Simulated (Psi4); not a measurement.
**Run report: TiO₂, field calculation**

The run: field calculation of TiO₂. Method and program: SOS-MP2/cc-pVDZ, RHF, DKH3, in an applied electric field (Psi4 1.11).

The run did not end well. The geometry comes from this level: GFN2-xTB.

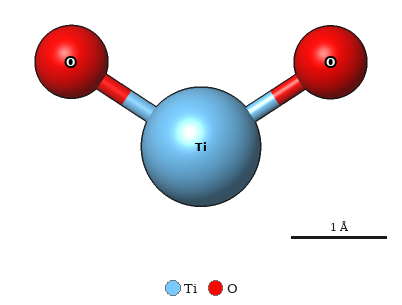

**Figure 1.** The structure as given in the input (ball-and-stick view, seen on its broad side). Sticks mark near contacts. Bond lengths as drawn: O–Ti 1.63 Å.

**What the run reported**

```json
{"quantity": "outcome", "value": "stopped at the time limit"}
{"quantity": "hardware", "value": "1 thread of Intel Xeon @ 2.90GHz (Ice Lake), 16 GiB of memory available, shared host"}
{"quantity": "wall time", "value": "90 s"}
{"quantity": "peak memory", "value": "0.94 GiB"}
```

**Diagnosis**

The run was cut off by its time limit, so the output is incomplete.

**Input (input.dat)**
```
memory 1.6 GB

molecule m {
  0 1
  Ti     0.00859825    -0.01073364    -1.12372564
  O      2.57265425    -0.03783232     0.58190337
  O     -2.58123361     0.04854706     0.54182227
  units bohr
  symmetry c1
  no_reorient
  no_com
}

set {
  basis cc-pVDZ
  scf_type cd
  freeze_core true
  mp2_type df
  perturb_h true
  perturb_with dipole
  perturb_dipole [0.0, 0.0, -0.005]
  relativistic dkh
  dkh_order 3
}

result, w = energy('sos-mp2', return_wfn=True)
print_variables()
```

Launched with:
```bash
psi4 -i input.dat -o output.dat -n 1
```

**Output**
```
Psi4 1.11 release

Relativistic analytic gradients are not implemented yet, re-routing to finite differences.

   => Loading Basis Set <=

    Name: CC-PVDZ
    Role: ORBITAL
    Keyword: BASIS

         ---------------------------------------------------------
                                   SCF
                              RHF Reference
                        1 Threads,   1525 MiB Core
         ---------------------------------------------------------

  ==> Geometry <==

    Molecular point group: c1
    Full point group: C1

    Geometry (in Bohr), charge = 0, multiplicity = 1:

       Center              X                  Y                   Z               Mass
    ------------   -----------------  -----------------  -----------------  -----------------
         TI           0.008598250000    -0.010733640000    -1.123725640000    47.947941980000
         O            2.572654250000    -0.037832320000     0.581903370000    15.994914619570
         O           -2.581233610000     0.048547060000     0.541822270000    15.994914619570

  Running in c1 symmetry.

  Rotational constants: A =      0.85201  B =      0.28329  C =      0.21260 [cm^-1]
  Rotational constants: A =  25542.59202  B =   8492.68155  C =   6373.53772 [MHz]
  Nuclear repulsion =  126.791268867875843

  Charge       = 0
  Multiplicity = 1
  Electrons    = 38
  Nalpha       = 19
  Nbeta        = 19

  ==> Algorithm <==

  SCF Algorithm Type is CD.
  DIIS enabled.
  MOM disabled.
  Fractional occupation disabled.
  Guess Type is SAD.
  Energy threshold   = 1.00e-08
  Density threshold  = 1.00e-08
  Integral threshold = 1.00e-12

  ==> Primary Basis <==

  Basis Set: CC-PVDZ
    Blend: CC-PVDZ
    Number of shells: 27
    Number of basis functions: 71
    Number of Cartesian functions: 79
    Spherical Harmonics?: true
    Max angular momentum: 3

   => Loading Basis Set <=

    Name: (CC-PVDZ AUX)
    Role: DECON
    Keyword: BASIS_RELATIVISTIC

  ==> Integral Setup <==
```
